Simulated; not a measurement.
# C2H8FNOSi: molecular dynamics

Purpose: to follow the molecule's vibrations and see whether its bonds hold. The start is relaxed first. Runs: 150 steps of 1 fs under a Langevin thermostat at 3000 K; 150 steps of 0.25 fs under a Nosé-Hoover thermostat at 300 K. SMILES of the start: NC[SiH](O)CF.

Method: UKS revPBE-D4/cc-pVDZ.

### 1 The system as given

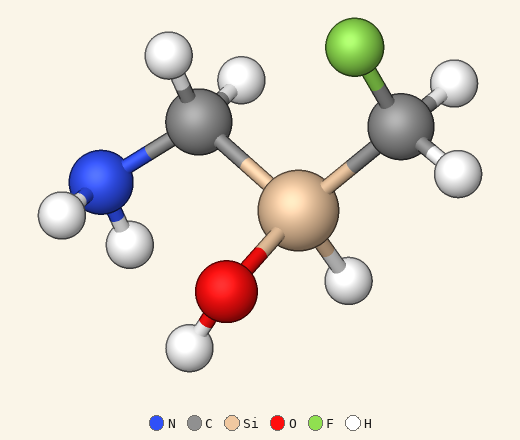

The starting structure, seen from a chosen angle (nitrogen blue, carbon grey, silicon light orange, oxygen red, fluorine green, hydrogen white).

Structure file:

```xyz
14

N     0.8690   -2.1919    0.0659
C     0.2318   -1.0009    0.7571
Si   -0.3327    0.3777   -0.4409
O     0.9426    0.6701   -1.5926
C    -0.8290    1.8700    0.5029
F     0.1618    2.2680    1.3741
H     0.1939   -2.5228   -0.6266
H     1.6992   -1.8414   -0.4543
H    -0.6237   -1.3179    1.3828
H     0.9774   -0.6023    1.4855
H    -1.4692   -0.1475   -1.1734
H     1.0042   -0.0302   -2.2360
H    -1.0902    2.7500   -0.1549
H    -1.7482    1.6900    1.1392
```

### 2 Relaxing the start

input.yaml

```yaml
crystal:
  periodic: [false, false, false]
  atoms:
    - { symbol: "N", position_ang: [0.869, -2.1919, 0.0659] }
    - { symbol: C, position_ang: [0.2318, -1.0009, 0.7571] }
    - { symbol: Si, position_ang: [-0.3327, 0.3777, -0.4409] }
    - { symbol: O, position_ang: [0.9426, 0.6701, -1.5926] }
    - { symbol: C, position_ang: [-0.829, 1.87, 0.5029] }
    - { symbol: F, position_ang: [0.1618, 2.268, 1.3741] }
    - { symbol: H, position_ang: [0.1939, -2.5228, -0.6266] }
    - { symbol: H, position_ang: [1.6992, -1.8414, -0.4543] }
    - { symbol: H, position_ang: [-0.6237, -1.3179, 1.3828] }
    - { symbol: H, position_ang: [0.9774, -0.6023, 1.4855] }
    - { symbol: H, position_ang: [-1.4692, -0.1475, -1.1734] }
    - { symbol: H, position_ang: [1.0042, -0.0302, -2.236] }
    - { symbol: H, position_ang: [-1.0902, 2.75, -0.1549] }
    - { symbol: H, position_ang: [-1.7482, 1.69, 1.1392] }
magnetization:
  spin_polarized: true
basis:
  gaussian: { orbitals: cc-pVDZ }
hamiltonian:
  xc: revpbe
  dispersion: d4
relax:
  f_tol: 0.02
  max_steps: 40
output:
  orbitals: {}
```

Command:

```
dft run input.yaml --threads 4 --pin off --max-ram 5120MiB --backend cpu --events-out ev --progress --plain --runs-dir out
```

What it wrote (excerpt; [...] marks lines left out):

```text
Warning: RAYON_NUM_THREADS=4 ignored (pool sized by the plan → 4); use --threads N
[...]
Functional definition: revPBE
[...]
1531 factors; their error is unknown
[...]
mean field -16332.04225952 eV, -600.1914827817 hartree, gradient 3.3e-5 eV, S^2 0.000000; 0 other end points of the search recorded, 0 dependent functions left out
[...]
reference -16332.04230533 eV, -600.1914844649 hartree; 29, 29 occupied and 99, 99 virtual orbitals, 1531 factors
relax step   1: F+E_penalty+E_count = -16332.91493752 eV  Δ(F+E_penalty+E_count) = +0.000e0 eV  max|allowed force component| = 1.603e0 eV/Å  Δτ_max = 0.0000 Å  (32 SCF iters, accepted)
[...]
relax step   3: F+E_penalty+E_count = -16333.15896602 eV  Δ(F+E_penalty+E_count) = -3.727e-2 eV  max|allowed force component| = 2.379e-1 eV/Å  Δτ_max = 0.0597 Å  (32 SCF iters, accepted)
[...]
relax step   5: F+E_penalty+E_count = -16333.16634792 eV  Δ(F+E_penalty+E_count) = -2.399e-3 eV  max|allowed force component| = 8.106e-2 eV/Å  Δτ_max = 0.0453 Å  (32 SCF iters, accepted)
[...]
relax step   7: F+E_penalty+E_count = -16333.16865058 eV  Δ(F+E_penalty+E_count) = -6.948e-4 eV  max|allowed force component| = 3.961e-1 eV/Å  Δτ_max = 0.0782 Å  (31 SCF iters, accepted)
[...]
relax step   9: F+E_penalty+E_count = -16333.18071895 eV  Δ(F+E_penalty+E_count) = -3.738e-3 eV  max|allowed force component| = 5.646e-1 eV/Å  Δτ_max = 0.0735 Å  (31 SCF iters, accepted)
[...]
relax step  10: F+E_penalty+E_count = -16333.14471544 eV  Δ(F+E_penalty+E_count) = +3.600e-2 eV  max|allowed force component| = 7.480e-1 eV/Å  Δτ_max = 0.1529 Å  (31 SCF iters, rejected (line search))
[...]
relax step  11: F+E_penalty+E_count = -16333.19245024 eV  Δ(F+E_penalty+E_count) = -1.173e-2 eV  max|allowed force component| = 4.347e-1 eV/Å  Δτ_max = 0.0748 Å  (31 SCF iters, accepted)
[...]
1531 factors; their error is unknown
[...]
```

### 3 The log goes on: start relaxed

The log, continued:

```text
mean field -16332.32644967 eV, -600.2019265770 hartree, gradient 1.4e-5 eV, S^2 0.000000; 0 other end points of the search recorded, 0 dependent functions left out
the calculation of the forces begins
reference -16332.32649613 eV, -600.2019282844 hartree; 29, 29 occupied and 99, 99 virtual orbitals, 1531 factors
relax step  12: F+E_penalty+E_count = -16333.20203701 eV  Δ(F+E_penalty+E_count) = -9.587e-3 eV  max|allowed force component| = 2.518e-1 eV/Å  Δτ_max = 0.1000 Å  (31 SCF iters, accepted)
these checks for a lower state are left out or cut short: starts, cluster_reference, orbital_swaps, neighbouring_geometries, increment
1531 factors; their error is unknown
mean field -16332.33243406 eV, -600.2021464993 hartree, gradient 1.8e-5 eV, S^2 0.000000; 0 other end points of the search recorded, 0 dependent functions left out
the calculation of the forces begins
reference -16332.33248066 eV, -600.2021482117 hartree; 29, 29 occupied and 99, 99 virtual orbitals, 1531 factors
relax step  13: F+E_penalty+E_count = -16333.20517677 eV  Δ(F+E_penalty+E_count) = -3.140e-3 eV  max|allowed force component| = 2.998e-1 eV/Å  Δτ_max = 0.0832 Å  (31 SCF iters, accepted)
these checks for a lower state are left out or cut short: starts, cluster_reference, orbital_swaps, neighbouring_geometries, increment
1531 factors; their error is unknown
mean field -16332.33830801 eV, -600.2023623627 hartree, gradient 1.0e-5 eV, S^2 0.000000; 0 other end points of the search recorded, 0 dependent functions left out
the calculation of the forces begins
reference -16332.33835473 eV, -600.2023640799 hartree; 29, 29 occupied and 99, 99 virtual orbitals, 1531 factors
relax step  14: F+E_penalty+E_count = -16333.21089312 eV  Δ(F+E_penalty+E_count) = -5.716e-3 eV  max|allowed force component| = 3.010e-1 eV/Å  Δτ_max = 0.0904 Å  (31 SCF iters, accepted)
these checks for a lower state are left out or cut short: starts, cluster_reference, orbital_swaps, neighbouring_geometries, increment
1531 factors; their error is unknown
mean field -16332.34088177 eV, -600.2024569468 hartree, gradient 8.7e-6 eV, S^2 0.000000; 0 other end points of the search recorded, 0 dependent functions left out
the calculation of the forces begins
reference -16332.34092851 eV, -600.2024586643 hartree; 29, 29 occupied and 99, 99 virtual orbitals, 1531 factors
relax step  15: F+E_penalty+E_count = -16333.21358139 eV  Δ(F+E_penalty+E_count) = -2.688e-3 eV  max|allowed force component| = 1.985e-1 eV/Å  Δτ_max = 0.0338 Å  (32 SCF iters, accepted)
these checks for a lower state are left out or cut short: starts, cluster_reference, orbital_swaps, neighbouring_geometries, increment
1531 factors; their error is unknown
mean field -16332.34300943 eV, -600.2025351370 hartree, gradient 9.8e-6 eV, S^2 0.000000; 0 other end points of the search recorded, 0 dependent functions left out
the calculation of the forces begins
reference -16332.34305623 eV, -600.2025368569 hartree; 29, 29 occupied and 99, 99 virtual orbitals, 1531 factors
relax step  16: F+E_penalty+E_count = -16333.21544112 eV  Δ(F+E_penalty+E_count) = -1.860e-3 eV  max|allowed force component| = 2.107e-1 eV/Å  Δτ_max = 0.0690 Å  (30 SCF iters, accepted)
these checks for a lower state are left out or cut short: starts, cluster_reference, orbital_swaps, neighbouring_geometries, increment
1531 factors; their error is unknown
mean field evaluation 128: about -16332.3441 eV, gradient 8.4e-5 eV
mean field -16332.34408833 eV, -600.2025747858 hartree, gradient 8.4e-6 eV, S^2 0.000000; 0 other end points of the search recorded, 0 dependent functions left out
the calculation of the forces begins
reference -16332.34413514 eV, -600.2025765058 hartree; 29, 29 occupied and 99, 99 virtual orbitals, 1531 factors
relax step  17: F+E_penalty+E_count = -16333.21663039 eV  Δ(F+E_penalty+E_count) = -1.189e-3 eV  max|allowed force component| = 7.943e-2 eV/Å  Δτ_max = 0.0261 Å  (31 SCF iters, accepted)
these checks for a lower state are left out or cut short: starts, cluster_reference, orbital_swaps, neighbouring_geometries, increment
1531 factors; their error is unknown
mean field -16332.34402598 eV, -600.2025724945 hartree, gradient 8.6e-6 eV, S^2 0.000000; 0 other end points of the search recorded, 0 dependent functions left out
the calculation of the forces begins
reference -16332.34407283 eV, -600.2025742160 hartree; 29, 29 occupied and 99, 99 virtual orbitals, 1531 factors
relax step  18: F+E_penalty+E_count = -16333.21733149 eV  Δ(F+E_penalty+E_count) = -7.011e-4 eV  max|allowed force component| = 4.869e-2 eV/Å  Δτ_max = 0.0341 Å  (32 SCF iters, accepted)
these checks for a lower state are left out or cut short: starts, cluster_reference, orbital_swaps, neighbouring_geometries, increment
1531 factors; their error is unknown
mean field -16332.34438969 eV, -600.2025858603 hartree, gradient 8.5e-6 eV, S^2 0.000000; 0 other end points of the search recorded, 0 dependent functions left out
the calculation of the forces begins
reference -16332.34443655 eV, -600.2025875827 hartree; 29, 29 occupied and 99, 99 virtual orbitals, 1531 factors
relax step  19: F+E_penalty+E_count = -16333.21751877 eV  Δ(F+E_penalty+E_count) = -1.873e-4 eV  max|allowed force component| = 1.628e-2 eV/Å  Δτ_max = 0.0150 Å  (32 SCF iters, accepted)
1531 factors; their error is unknown
mean field evaluation 160: about -16332.3444 eV, gradient 7.5e-3 eV
mean field -16332.34438969 eV, -600.2025858603 hartree, gradient 1.7e-5 eV, S^2 0.000000; 1 other end points of the search recorded, 0 dependent functions left out
the calculation of the forces begins
reference -16332.34443655 eV, -600.2025875827 hartree; 29, 29 occupied and 99, 99 virtual orbitals, 1531 factors
Total energy: -16333.21756564 eV, -600.2346744847 hartree
Atom 0 at     0.913767    -2.252406     0.185235 Å, force     0.011970     0.008512    -0.007093 eV/Å
Atom 1 at     0.250087    -1.075803     0.805357 Å, force    -0.008601    -0.003630     0.001439 eV/Å
Atom 2 at    -0.360065     0.223674    -0.444162 Å, force    -0.006327    -0.016277     0.001636 eV/Å
Atom 3 at     0.997699     0.386773    -1.482082 Å, force    -0.011499     0.006681    -0.000100 eV/Å
Atom 4 at    -0.813745     1.879482     0.416516 Å, force     0.013765    -0.002069    -0.007609 eV/Å
Atom 5 at     0.247584     2.227164     1.291092 Å, force    -0.000772     0.004636     0.001925 eV/Å
Atom 6 at     0.225120    -2.725562    -0.422246 Å, force    -0.001765     0.001442    -0.000712 eV/Å
Atom 7 at     1.612610    -1.890353    -0.483860 Å, force     0.001199    -0.005349     0.001322 eV/Å
Atom 8 at    -0.584838    -1.424100     1.450330 Å, force    -0.004738     0.005042     0.007084 eV/Å
Atom 9 at     0.967047    -0.573151     1.490235 Å, force    -0.001502    -0.002588    -0.003247 eV/Å
Atom 10 at    -1.578300    -0.241175    -1.230253 Å, force     0.011061     0.004234     0.000175 eV/Å
Atom 11 at     0.833586     0.944503    -2.264993 Å, force     0.000144    -0.001089     0.004152 eV/Å
Atom 12 at    -0.974765     2.720176    -0.297870 Å, force    -0.001570     0.001843     0.000195 eV/Å
Atom 13 at    -1.748888     1.771679     1.015500 Å, force    -0.001365    -0.001386     0.000834 eV/Å
Dipole moment:    -0.404286     0.155364    -0.416529 e Å
```

It took 91 s on 4 threads of Arm Neoverse N1, shared host; peak memory 0.24 GiB.

Step by step:

```tsv
step	energy from step 1 (eV)	largest force component (eV/Å)
1	0.0000	1.6034
2	-0.2068	0.8400
3	-0.2440	0.2379
4	-0.2490	0.1312
5	-0.2514	0.0811
6	-0.2530	0.1450
7	-0.2537	0.3961
8	-0.2620	0.2523
9	-0.2658	0.5646
10x	-0.2298	0.7480
11	-0.2775	0.4347
12	-0.2871	0.2518
13	-0.2902	0.2998
14	-0.2960	0.3010
15	-0.2986	0.1985
16	-0.3005	0.2107
17	-0.3017	0.0794
18	-0.3024	0.0487
19	-0.3026	0.0163
```

Step 1 is the start. 1 step was tried and not accepted (10; marked x where the table lists them).

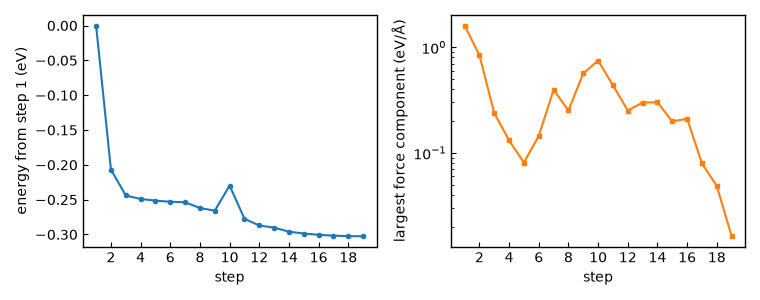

How energy and force went from step to step.

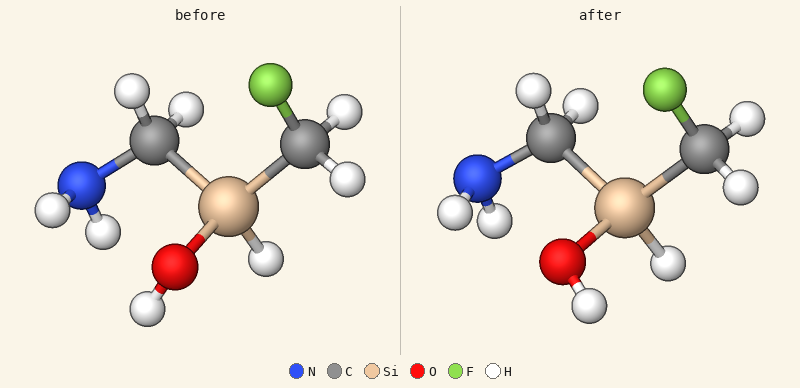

The structure before (left) and after (right), drawn at the same scale.

After: Bond lengths: N1–C2 1.486 Å, C2–Si3 1.903 Å, Si3–O4 1.717 Å, Si3–C5 1.920 Å, C5–F6 1.419 Å, N1–H7 1.033 Å, N1–H8 1.033 Å, C2–H9 1.111 Å, C2–H10 1.112 Å, Si3–H11 1.523 Å, O4–H12 0.975 Å, C5–H13 1.115 Å, C5–H14 1.116 Å. Angles (14 of 22 angles, heavy atoms first): N1–C2–Si3 114.2°, C2–Si3–O4 102.0°, C2–Si3–C5 111.7°, O4–Si3–C5 112.1°, Si3–C5–F6 108.1°, N1–C2–H9 109.2°, N1–C2–H10 109.1°, Si3–C2–H9 110.7°, Si3–C2–H10 107.6°, C2–N1–H7 108.1°, C2–N1–H8 107.1°, C2–Si3–H11 112.8°, O4–Si3–H11 110.5°, C5–Si3–H11 107.8°.

### 4 Run 1

150 steps of 1 fs under a Langevin thermostat at 3000 K, from the relaxed start.

input.yaml

```yaml
crystal:
  periodic: [false, false, false]
  atoms:
    - { symbol: "N", position_ang: [0.913767, -2.252406, 0.185235] }
    - { symbol: C, position_ang: [0.250087, -1.075803, 0.805357] }
    - { symbol: Si, position_ang: [-0.360065, 0.223674, -0.444162] }
    - { symbol: O, position_ang: [0.997699, 0.386773, -1.482082] }
    - { symbol: C, position_ang: [-0.813745, 1.879482, 0.416516] }
    - { symbol: F, position_ang: [0.247584, 2.227164, 1.291092] }
    - { symbol: H, position_ang: [0.22512, -2.725562, -0.422246] }
    - { symbol: H, position_ang: [1.61261, -1.890353, -0.48386] }
    - { symbol: H, position_ang: [-0.584838, -1.4241, 1.45033] }
    - { symbol: H, position_ang: [0.967047, -0.573151, 1.490235] }
    - { symbol: H, position_ang: [-1.5783, -0.241175, -1.230253] }
    - { symbol: H, position_ang: [0.833586, 0.944503, -2.264993] }
    - { symbol: H, position_ang: [-0.974765, 2.720176, -0.29787] }
    - { symbol: H, position_ang: [-1.748888, 1.771679, 1.0155] }
magnetization:
  spin_polarized: true
basis:
  gaussian: { orbitals: cc-pVDZ }
hamiltonian:
  xc: revpbe
  dispersion: d4
md:
  timestep: 1.0
  n_steps: 150
  ensemble: nvt_langevin
  temperature: 3000.0
  initial_velocities: maxwell_boltzmann
  seed: 283741
  friction: 0.005
```

Command:

```
dft run input.yaml --threads 4 --pin off --max-ram 5120MiB --backend cpu --events-out ev --progress --plain --runs-dir out
```

What it wrote (excerpt; [...] marks lines left out):

```text
Warning: RAYON_NUM_THREADS=4 ignored (pool sized by the plan → 4); use --threads N
[...]
Functional definition: revPBE
[...]
1531 factors; their error is unknown
[...]
mean field -16332.34440008 eV, -600.2025862425 hartree, gradient 3.8e-5 eV, S^2 0.000000; 0 other end points of the search recorded, 0 dependent functions left out
[...]
reference -16332.34444699 eV, -600.2025879662 hartree; 29, 29 occupied and 99, 99 virtual orbitals, 1531 factors
md step     0: t =     0.00 fs  T =  2785.7 K  F+E_penalty+E_count = -16333.21752918 eV  E_kin = 5.041140 eV  (32 SCF iters)
[...]
md step    18: t =    18.00 fs  T =  2038.5 K  F+E_penalty+E_count = -16331.14602154 eV  E_kin = 3.688879 eV  (33 SCF iters, 7 dispersion substeps)
[...]
md step    36: t =    36.00 fs  T =  1648.6 K  F+E_penalty+E_count = -16330.20298678 eV  E_kin = 2.983334 eV  (35 SCF iters, 7 dispersion substeps)
[...]
md step    54: t =    54.00 fs  T =  2233.0 K  F+E_penalty+E_count = -16330.32670027 eV  E_kin = 4.040941 eV  (34 SCF iters, 7 dispersion substeps)
[...]
md step    72: t =    72.00 fs  T =  2123.4 K  F+E_penalty+E_count = -16329.67041423 eV  E_kin = 3.842595 eV  (34 SCF iters, 7 dispersion substeps)
md step    73: t =    73.00 fs  T =  2391.5 K  F+E_penalty+E_count = -16330.20665084 eV  E_kin = 4.327809 eV  (34 SCF iters, 7 dispersion substeps)
```

### 5 More of the same log: dynamics from the start

Output, continued (excerpt; [...] marks lines left out):

```text
md step    74: t =    74.00 fs  T =  2627.5 K  F+E_penalty+E_count = -16330.51235606 eV  E_kin = 4.754760 eV  (33 SCF iters, 7 dispersion substeps)
[...]
md step    93: t =    93.00 fs  T =  2423.4 K  F+E_penalty+E_count = -16329.70804072 eV  E_kin = 4.385487 eV  (34 SCF iters, 7 dispersion substeps)
[...]
md step   112: t =   112.00 fs  T =  2791.7 K  F+E_penalty+E_count = -16329.04565016 eV  E_kin = 5.052035 eV  (33 SCF iters, 7 dispersion substeps)
[...]
md step   131: t =   131.00 fs  T =  3143.7 K  F+E_penalty+E_count = -16329.62487653 eV  E_kin = 5.688984 eV  (33 SCF iters, 7 dispersion substeps)
[...]
md step   149: t =   149.00 fs  T =  2623.2 K  F+E_penalty+E_count = -16328.56919102 eV  E_kin = 4.747094 eV  (34 SCF iters, 7 dispersion substeps)
[...]
Atom 4 at     0.167180     1.314637     1.422420 Å, force    -1.412175     1.673207     2.630704 eV/Å
Atom 5 at    -1.156398     2.002399     1.656881 Å, force    -0.443332    -0.209551    -1.464685 eV/Å
Atom 6 at     0.259907    -0.564385     2.802002 Å, force     0.087791     0.802823     1.433858 eV/Å
Atom 7 at     0.640142    -2.278056     2.947952 Å, force     0.189950     3.460927    -2.567187 eV/Å
Atom 8 at    -0.752890    -2.127866     0.457558 Å, force     1.373032    -0.098995     1.572495 eV/Å
Atom 9 at    -1.862641    -1.763745     1.886706 Å, force     3.185479     1.778828    -1.144457 eV/Å
Atom 10 at    -0.869127     0.881599    -1.142729 Å, force    -1.203608     1.057012    -0.311843 eV/Å
Atom 11 at     0.301089    -1.916053    -0.807879 Å, force     0.852030     1.748259    -0.858760 eV/Å
Atom 12 at     0.119958     1.059652     2.583043 Å, force     1.277773    -0.659732    -2.142716 eV/Å
Atom 13 at     0.789621     2.214165     1.406159 Å, force     0.957749     0.073482    -0.560506 eV/Å
Dipole moment:     0.025116    -0.360053     0.273479 e Å
```

Run time: 11 min. Hardware: 4 threads of Arm Neoverse N1, shared host; peak memory 0.25 GiB.

### 6 The trajectory

The trajectory, every 11 steps (energies from step 0):

```tsv
time (fs)	T (K)	potential energy change (meV/atom)
0.0	2786	0.0
11.0	1759	177.2
22.0	2036	155.3
33.0	1503	238.4
44.0	1711	264.5
55.0	2078	233.1
66.0	2056	289.6
77.0	2477	225.7
88.0	1934	270.6
99.0	2366	329.0
110.0	2795	297.9
121.0	3309	241.9
132.0	3482	215.0
143.0	2880	305.2
150.0	2473	360.8
```

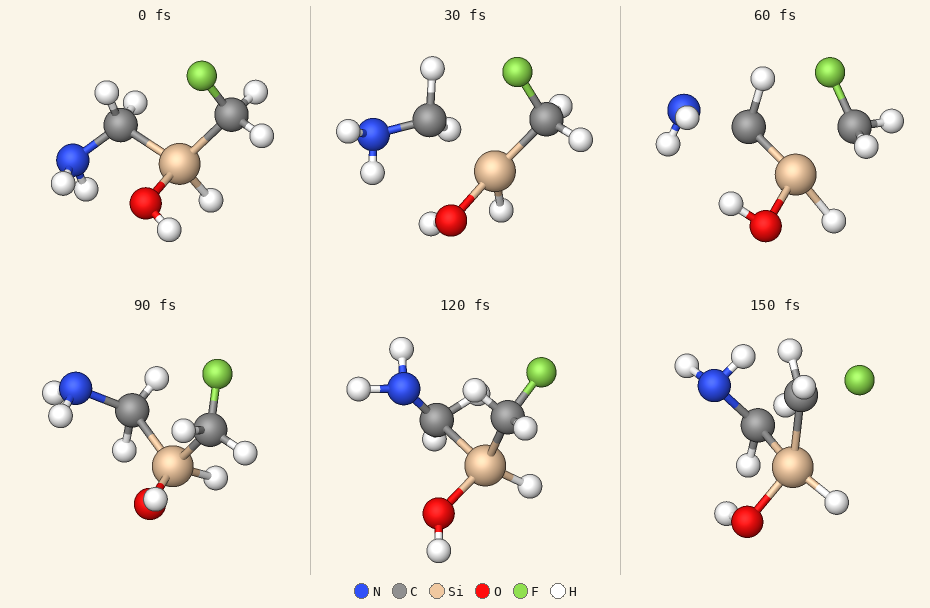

Six frames of the run, seen from a chosen angle. Sticks join atoms within a bonding distance in each frame.

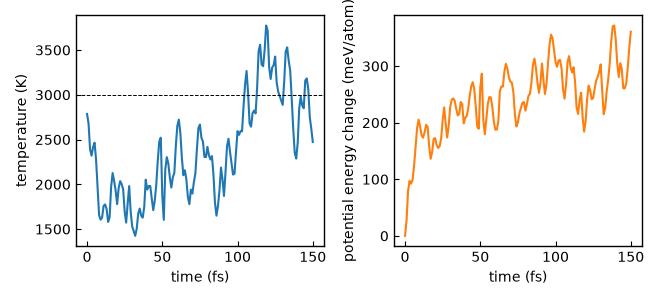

Traces against time; each panel has its own scale. The dashed line is the set temperature.

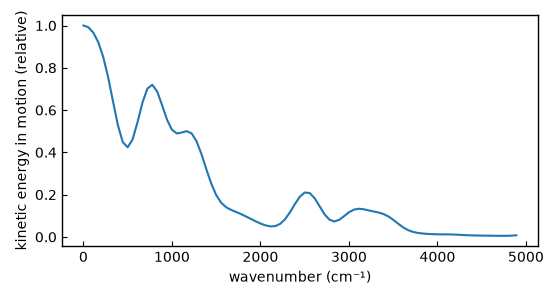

Power spectrum of the mass-weighted velocities; a run of 150 fs resolves no finer than about 440 cm⁻¹.

Maxima of the velocity power spectrum (cm⁻¹, relative height; resolution about 440 cm⁻¹): 780 (72), 1170 (50).

[end of part 1 of 2]
